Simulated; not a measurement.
# V(100) / 3 layers LiH / V(100) under bias, part 2 of 2

How does V(100) / 3 layers LiH / V(100) conduct as the bias rises, and where does the voltage fall?

unnamed code; plane-wave DFT, PBE+D3(BJ), PAW files; relaxation of a short slab with its lowest layers held; PAW set soft_1 (the session's first sound run).

So far. Step 2 (Relaxing the junction's middle): The largest force component on a free atom ends at 0.024 eV/Å, under the tolerance of 0.03, after 7 steps.

### Step 3. Under bias

This step: plane-wave DFT, PBE, PAW files; density and current solved under bias between two reservoirs (Landauer), middle relaxed in a short slab, bulk layers laid on; PAW set soft_1.

System of this step: V(100) / 3 layers LiH / V(100). The cell holds 37 atoms: 31 V, 3 H and 3 Li. Its edges and angles: a = 3.026 Å, b = 3.026 Å, c = 64.884 Å, α = 90.0°, β = 90.0°, γ = 90.0°. It derives from LiH and V. Regions: left lead, 16 atoms (16 V); barrier, 6 atoms (3 H and 3 Li); right lead, 15 atoms (15 V). Vacuum lies along c.

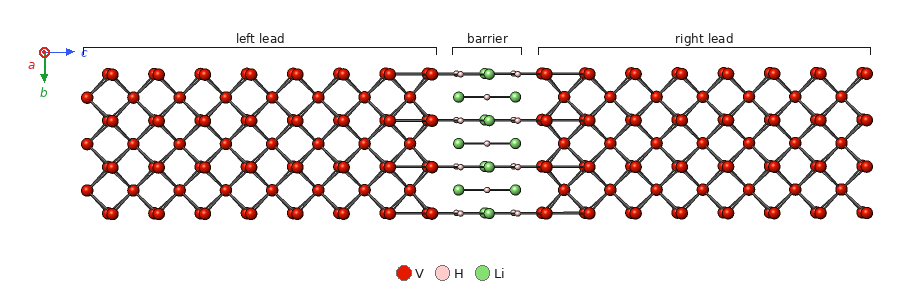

The cell of this step (vanadium red, hydrogen pink, lithium green). 1×3×1 cells are drawn. Some periodic images of atoms are drawn too.

File input.yaml:

```yaml
crystal:
  lattice:
    - [3.026, 0.0, 0.0]
    - [0.0, 3.026, 0.0]
    - [0.0, 0.0, 64.8842233972]
  atoms:
    - { symbol: V, position: [0.5, 0.5, 0.1078844692] }
    - { symbol: V, position: [0.0, 0.0, 0.1312029266] }
    - { symbol: V, position: [0.5, 0.5, 0.154521384] }
    - { symbol: V, position: [0.0, 0.0, 0.1778398414] }
    - { symbol: V, position: [0.5, 0.5, 0.2011582988] }
    - { symbol: V, position: [0.0, 0.0, 0.2244767562] }
    - { symbol: V, position: [0.5, 0.5, 0.2477952137] }
    - { symbol: V, position: [0.0, 0.0, 0.2711136711] }
    - { symbol: V, position: [0.5, 0.5, 0.2944321285] }
    - { symbol: V, position: [0.0, 0.0, 0.3177505859] }
    - { symbol: V, position: [0.5, 0.5, 0.3410690433] }
    - { symbol: V, position: [0.0, 0.0, 0.3643875007] }
    - { symbol: V, position: [0.5, 0.5, 0.3877059581] }
    - { symbol: V, position: [0.0, 0.0, 0.4110244155] }
    - { symbol: V, position: [0.5, 0.5, 0.433546724] }
    - { symbol: V, position: [0.0, 0.0, 0.4535994419] }
    - { symbol: H, position: [0.0, 0.0, 0.4824919598] }
    - { symbol: Li, position: [0.5, 0.5, 0.482636579] }
    - { symbol: H, position: [0.5, 0.5, 0.5113011818] }
    - { symbol: Li, position: [0.0, 0.0, 0.5113066899] }
    - { symbol: H, position: [0.0, 0.0, 0.5401255811] }
    - { symbol: Li, position: [0.5, 0.5, 0.53996961] }
    - { symbol: V, position: [0.0, 0.0, 0.5689967411] }
    - { symbol: V, position: [0.5, 0.5, 0.5889755845] }
    - { symbol: V, position: [0.0, 0.0, 0.6122940419] }
    - { symbol: V, position: [0.5, 0.5, 0.6356124993] }
    - { symbol: V, position: [0.0, 0.0, 0.6589309567] }
    - { symbol: V, position: [0.5, 0.5, 0.6822494141] }
    - { symbol: V, position: [0.0, 0.0, 0.7055678715] }
    - { symbol: V, position: [0.5, 0.5, 0.7288863289] }
    - { symbol: V, position: [0.0, 0.0, 0.7522047863] }
    - { symbol: V, position: [0.5, 0.5, 0.7755232438] }
    - { symbol: V, position: [0.0, 0.0, 0.7988417012] }
    - { symbol: V, position: [0.5, 0.5, 0.8221601586] }
    - { symbol: V, position: [0.0, 0.0, 0.845478616] }
    - { symbol: V, position: [0.5, 0.5, 0.8687970734] }
    - { symbol: V, position: [0.0, 0.0, 0.8921155308] }
kpoints:
  mp_grid: { grid: [6, 6, 1] }
hamiltonian:
  xc: pbe
  pseudopotentials: { kind: paw, paw: { folder: soft_1 } }
scf:
  occupations: { method: fermi_dirac, width: 0.1 }
  max_iter: 80
output:
  current_voltage:
    leads: [[5, 7], [30, 32]]
    bias: [0.25, 0.5, 1.0]
    kmesh: [18, 18]
    de: 0.036
    electrode_ends: [15, 22]
  write_potential: true
  write_density: true
  volumetric_format: npy
  elf: true
```

Command:

```console
$ dft run input.yaml --threads 4 --pin off --max-ram 15360MiB --backend cpu --events-out ev --progress --plain --runs-dir out
```

Numbers of over 12 decimals in the logs are rounded to 6 here.

The log of the run:

```text
[...]
Crystal: 37 atoms, lattice volume = 594.124 Å³
Basis set: ecut = 420 eV, 11457 PW (Γ)
Bands: 249, of which v1, the nominal top of the filled ones, is band 208 counted from 1 (207 counted from 0)
Symmetry: 8 space group operations
[...]
k-points: 10 of 36
[...]
SCF iter   1: F=—  HF=-90964.505683 eV  |F-HF|=—  |Δ(HF+E_count)|=         —  Δρ=9.73e-2  dr2=1.61e3  ethr=3.10e-3  ⟨swp⟩=9.2  Hψ=10559  notcnv=0
[...]
SCF iter  16: F=-90945.025588 eV  HF=-90945.025588 eV  |F-HF|=5.21e-8  |Δ(HF+E_count)|=   2.41e-7  Δρ=2.02e-6  dr2=8.23e-8  ethr=2.41e-11  ⟨swp⟩=31.6  Hψ=15250  notcnv=0
SCF 1 converged in 16 iterations: F = -90945.025588 eV  dr2 = 8.23e-8
[...]
bias +0 V, iteration  1: dr2 3.11e-1 eV, mean Fermi level 11.1776 eV
bias +0 V, iteration  2: dr2 3.78e-3 eV, mean Fermi level 11.1785 eV
bias +0 V, iteration  3: dr2 1.09e-3 eV, mean Fermi level 11.1768 eV
bias +0 V, iteration  4: dr2 1.65e-4 eV, mean Fermi level 11.1776 eV
bias +0 V, iteration  5: dr2 2.41e-5 eV, mean Fermi level 11.1779 eV
bias +0 V, iteration  6: dr2 4.19e-6 eV, mean Fermi level 11.1779 eV
bias +0 V, iteration  7: dr2 1.15e-7 eV, mean Fermi level 11.1780 eV
bias +0 V, iteration  8: dr2 1.51e-8 eV, mean Fermi level 11.1780 eV
bias +0.25 V, iteration  1: dr2 8.44e2 eV, mean Fermi level 11.1804 eV
bias +0.25 V, iteration  2: dr2 1.46e2 eV, mean Fermi level 11.1757 eV
bias +0.25 V, iteration  3: dr2 5.48e-1 eV, mean Fermi level 11.1754 eV
bias +0.25 V, iteration  4: dr2 1.05e-2 eV, mean Fermi level 11.1766 eV
bias +0.25 V, iteration  5: dr2 5.44e-4 eV, mean Fermi level 11.1761 eV
bias +0.25 V, iteration  6: dr2 6.72e-5 eV, mean Fermi level 11.1760 eV
bias +0.25 V, iteration  7: dr2 7.02e-6 eV, mean Fermi level 11.1760 eV
bias +0.25 V, iteration  8: dr2 6.59e-7 eV, mean Fermi level 11.1760 eV
bias +0.25 V, iteration  9: dr2 1.81e-7 eV, mean Fermi level 11.1760 eV
bias +0.25 V, iteration 10: dr2 4.32e-8 eV, mean Fermi level 11.1760 eV
bias +0.5 V, iteration  1: dr2 5.22e-3 eV, mean Fermi level 11.1739 eV
bias +0.5 V, iteration  2: dr2 9.77e-5 eV, mean Fermi level 11.1733 eV
bias +0.5 V, iteration  3: dr2 2.29e-5 eV, mean Fermi level 11.1731 eV
bias +0.5 V, iteration  4: dr2 1.80e-6 eV, mean Fermi level 11.1731 eV
bias +0.5 V, iteration  5: dr2 4.93e-7 eV, mean Fermi level 11.1731 eV
bias +0.5 V, iteration  6: dr2 4.87e-8 eV, mean Fermi level 11.1731 eV
bias +1 V, iteration  1: dr2 4.81e-2 eV, mean Fermi level 11.1676 eV
bias +1 V, iteration  2: dr2 2.42e-3 eV, mean Fermi level 11.1659 eV
bias +1 V, iteration  3: dr2 2.73e-3 eV, mean Fermi level 11.1658 eV
bias +1 V, iteration  4: dr2 1.29e-4 eV, mean Fermi level 11.1658 eV
bias +1 V, iteration  5: dr2 2.42e-5 eV, mean Fermi level 11.1657 eV
bias +1 V, iteration  6: dr2 1.03e-5 eV, mean Fermi level 11.1657 eV
bias +1 V, iteration  7: dr2 2.67e-6 eV, mean Fermi level 11.1657 eV
bias +1 V, iteration  8: dr2 8.50e-7 eV, mean Fermi level 11.1657 eV
bias +1 V, iteration  9: dr2 1.29e-7 eV, mean Fermi level 11.1657 eV
bias +1 V, iteration 10: dr2 1.13e-9 eV, mean Fermi level 11.1657 eV
transmission: 194 of 1870 steps passed
transmission: 374 of 1870 steps passed
[...]
transmission: 1870 of 1870 steps passed
[...]
SCF converged after 16 iterations
Free energy (F): -90945.025588 eV
[...]
Internal energy: -90943.261921 eV  (E = F + TS)
E sigma→0 (E₀):  -90944.143754 eV
Entropy (-TS):   -1.763667 eV (-47.667 meV/atom)
Fermi energy:    11.173428 eV
[...]
--- Band table (eV; the first three rows and the last of 10) ---
  k-point 0: bands = [... 204 lower, 11.5883, 11.5921, 11.6293, 11.6293, 11.6461, 11.6461, 11.6682, 11.6729, ... 37 higher]
  k-point 1: bands = [... 204 lower, 11.4117, 11.4238, 11.4510, 11.5038, 11.5078, 11.5269, 11.5471, 11.6269, ... 37 higher]
  k-point 2: bands = [... 204 lower, 11.2849, 11.2961, 11.3656, 11.3872, 11.3965, 11.4126, 11.4137, 11.4397, ... 37 higher]
  k-point 9: bands = [... 204 lower, 10.8708, 10.9800, 10.9800, 11.2748, 11.2748, 11.3826, 11.3826, 11.6711, ... 37 higher]
--- Current–voltage curve ---
  leads      : [5, 7] from 7.00 to 26.67 and [30, 32] from 38.22 to 57.88 Å, reservoirs outside 19.52 and 45.37
  electrodes : end at 29.43 and 36.92 Å
  density    : 498 bands, filled at a thermal energy of 1.000e-1 eV; current at 300 K
  bias (V)   current (A)   every other point   every other energy   edges, levels   drop (V)   electrons moved   misfit (meV)   iterations
        +0      0.0000e0            0.0000e0             0.0000e0        0.0000e0     +0.000            0.00e0           34.2   8
     +0.25     2.1894e-7           2.2439e-7            2.2706e-7       9.6141e-8     +0.248           3.35e-3           34.4   10
      +0.5     4.5420e-7           4.7568e-7            4.5344e-7       7.2400e-8     +0.497           6.90e-3           34.5   6
        +1     8.2493e-7           1.0464e-6            8.2265e-7       1.1583e-7     +0.995           1.40e-2           34.3   10
  At 0 V the conductance is 1.0854e-6 S, 1.1853e13 S/m².
```

Elapsed: 37 min, on 4 threads of Arm Neoverse V1, shared host; peak memory 7.2 GiB; 2.3 h of CPU time.

Reading the cycles: dr2 is the Hartree energy of the density residual (eV), the measure of convergence; HF is the Harris–Foulkes estimate of the energy, which meets the free energy F at convergence.

This step gave:

```yaml
free_energy: -90945.0256 eV
energy_at_zero_smearing: -90944.1438 eV
fermi_energy: 11.17 eV
conductance_at_0_v: 1.19e13 S/m²
conductance_at_0_v_per_cell: 0.01401 G₀
current_at_0p25_v: 2.19e-7 A
voltage_drop_at_0p25_v: 0.2484 V
current_at_0p5_v: 4.54e-7 A
voltage_drop_at_0p5_v: 0.4967 V
current_at_1_v: 8.25e-7 A
voltage_drop_at_1_v: 0.9945 V
cell_area: 9.157 Å²
i_v_at_the_lowest_positive_bias_per_cell: 0.01130 G₀
```

Cell area 9.157 Å². The current through one cell, I by bias:

```csv
bias (V),"current through one cell, I (μA)"
0.000,0
0.250,0.219
0.500,0.454
1.000,0.825
```

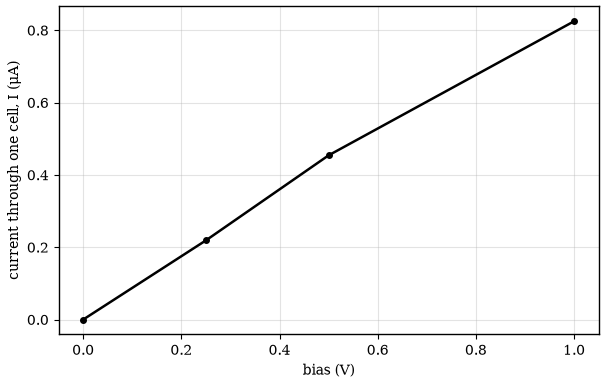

Current through one cell, I, plotted against bias.

Curves for up to five of the biases; the window between the two Fermi levels is ±V/2. Table of transmission per spin, zone mean by energy, zero at the mean Fermi level; read off at these points:

```csv
energy (eV),0 V,0.25 V,0.5 V,1 V
-0.60,-,-,-,0.00170
-0.40,-,-,0.00421,0.00631
-0.25,0.0125,0.0146,0.00490,0.00528
-0.20,0.0106,0.00644,0.00534,0.00432
-0.14,0.0251,0.00746,0.0160,0.00501
0.00,0.0119,0.0116,0.0126,0.00760
0.04,0.0232,0.0114,0.0111,0.00829
0.14,0.0482,0.0135,0.0138,0.0110
0.20,0.0238,0.0179,0.0176,0.0125
0.25,0.0551,0.0204,0.0243,0.0165
0.40,-,-,0.0270,0.0209
0.50,-,-,0.0373,0.0190
0.60,-,-,-,0.0228
0.65,-,-,-,0.0237
```

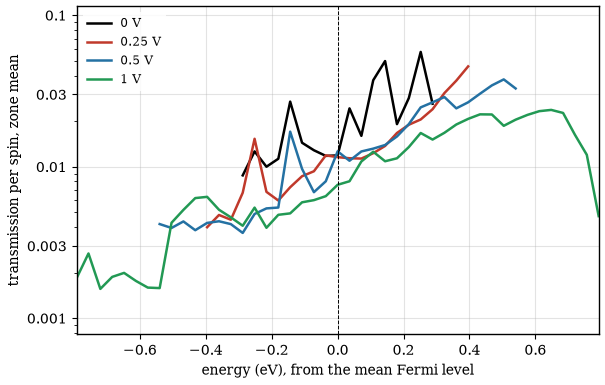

Transmission per spin, zone mean, plotted against energy.

Open channels of the leads at 0 V, zone mean against energy, zero at the Fermi level:

```csv
energy (eV),channels left,channels right
-0.288,2.77,2.80
-0.252,2.94,2.98
-0.216,2.95,2.92
-0.180,2.82,2.82
-0.144,2.79,2.80
-0.108,2.77,2.75
-0.072,2.61,2.61
-0.036,2.50,2.50
0.000,2.44,2.44
0.036,2.39,2.42
0.072,2.33,2.33
0.108,2.19,2.22
0.144,2.10,2.10
0.180,2.05,2.05
0.216,1.98,2.01
0.252,1.84,1.84
0.288,1.71,1.71
```

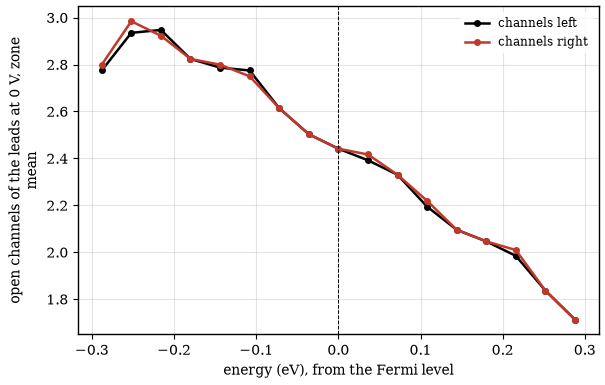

Open channels of the leads at 0 V, zone mean against energy.

Table of Hartree potential energy less that at 0 V, planar mean by z:

```csv
z (Å),0.25 V (eV),0.5 V (eV),1 V (eV)
0,-0.00199,-0.00442,-0.00944
5,0.121,0.240,0.479
10,0.123,0.245,0.488
15,0.123,0.244,0.487
20,0.122,0.243,0.485
25,0.123,0.244,0.487
30,0.121,0.247,0.500
35,-0.100,-0.199,-0.387
40,-0.126,-0.253,-0.510
45,-0.126,-0.254,-0.509
50,-0.127,-0.254,-0.511
55,-0.127,-0.255,-0.512
60,-0.123,-0.247,-0.496
```

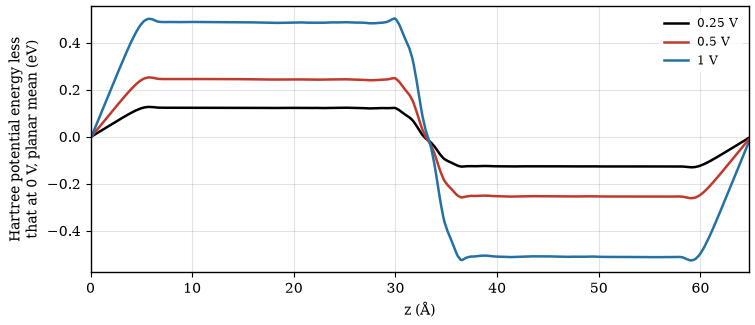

Hartree potential energy less that at 0 V, planar mean against z.

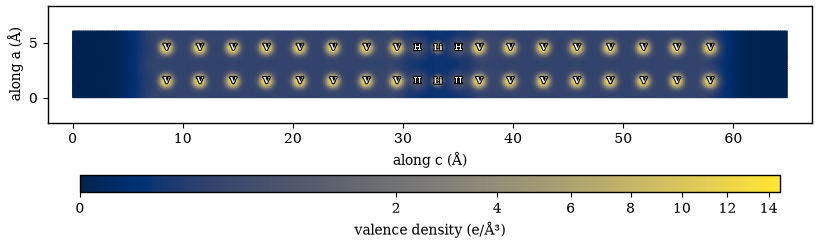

Valence density in the ca plane at fractional y = 0.000, with atoms of V and H and Li within 0.2 Å of it. It is the smooth field of the valence electrons, not physical close to the nuclei. The map starts off the cell's origin, so that atoms lie inside it. The colour scale is stretched toward low values.

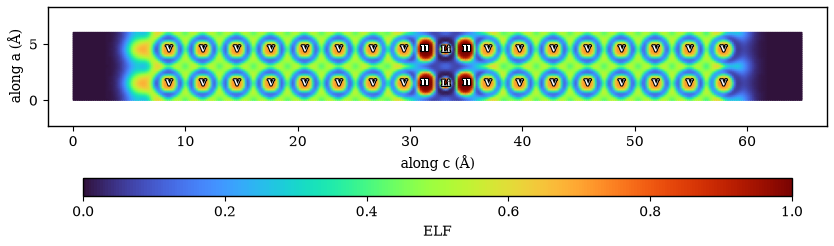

ELF in the ca plane at fractional y = 0.000, with atoms of V and H and Li within 0.2 Å of it. It is the smooth field of the valence electrons, not physical close to the nuclei. The map starts off the cell's origin, so that atoms lie inside it.

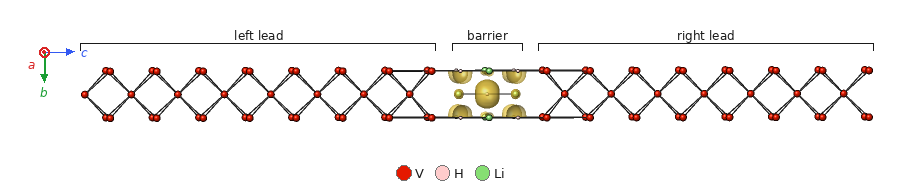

Surface of ELF = 0.85.

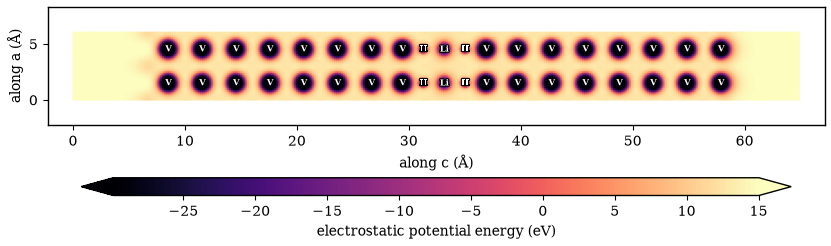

Electrostatic potential energy in the ca plane at fractional y = 0.000, with atoms of V and H and Li within 0.2 Å of it. With pseudopotentials it is smooth inside the atoms' cores, unlike the true potential. The map starts off the cell's origin, so that atoms lie inside it.

The biased cycles converged, and the potential of a lead differs from one period to the next by at most 34 meV, within some hundredths of an eV as wanted.

By hand: at 1 V the transmission averages 0.0102 per spin between −V/2 and V/2, so I ≈ G0 T V = 7.748×10⁻⁵ S × 0.0102 × 1 V = 7.9e-7 A, against 8.2e-7 A from the program's sum.

### Step 4. Differences of the sweep

This step: plane-wave DFT, PBE, PAW files; density and current solved under bias between two reservoirs (Landauer), differences of the sweep; PAW set soft_1.

dI/dV by differences against bias:

```csv
bias (V),dI/dV by differences (G0 a cell)
0.125,0.0113
0.375,0.0121
0.750,0.00957
```

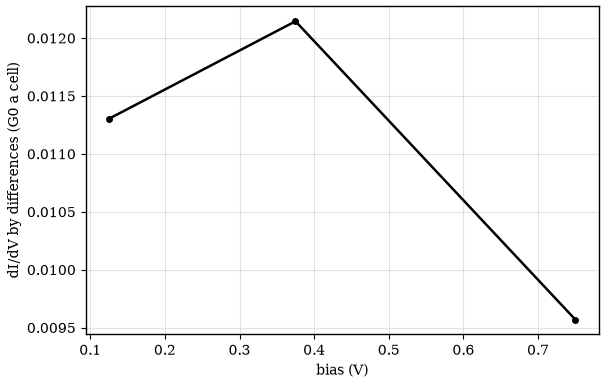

dI/dV by differences against bias.

### Step 5. What came out

| Quantity | Value |
| --- | --- |
| conductance at 0 V | 1.2e13 S/m² |
| current density at 0.25 V | 2.39e12 A/m² |
| current density at 0.5 V | 4.96e12 A/m² |
| current density at 1 V | 9.01e12 A/m² |
| voltage drop at 1 V | 0.995 V |

In words: The junction passes 9.0e12 A/m² at 1 V and has a conductance of 1.2e13 S/m² at 0 V. With 0.014 G0 per surface cell the junction is in the tunnelling regime. 99.5 % of the bias falls between the cuts in the two leads at 1 V, the rest at the reservoirs. I/V changes by a factor of 0.94 from 0.25 to 1 V: the curve is close to linear between these voltages. The program's estimate of what unresolved edges and levels may hide is 0.44 times the current at worst; it passes a fifth at 0.25 V, so those currents, and ratios taken from them, are uncertain by as much. On every other k-point the current differs by up to 27 % (at 1 V), so the mesh isn't converged. A semilocal functional makes the barrier's gap too small, which is expected to leave the current too high. The LiH is strained by 4.8 % in plane.

[Logs are printed without paths, hosts, clocks, repeated set-up lines and the standing remarks that a program may print on its own settings, such as how far it seeks lower states.]

[Hosts, paths, dates, database ids (printed as entryN), source tags and the programs' standing remarks are cut or masked in the printed files.]
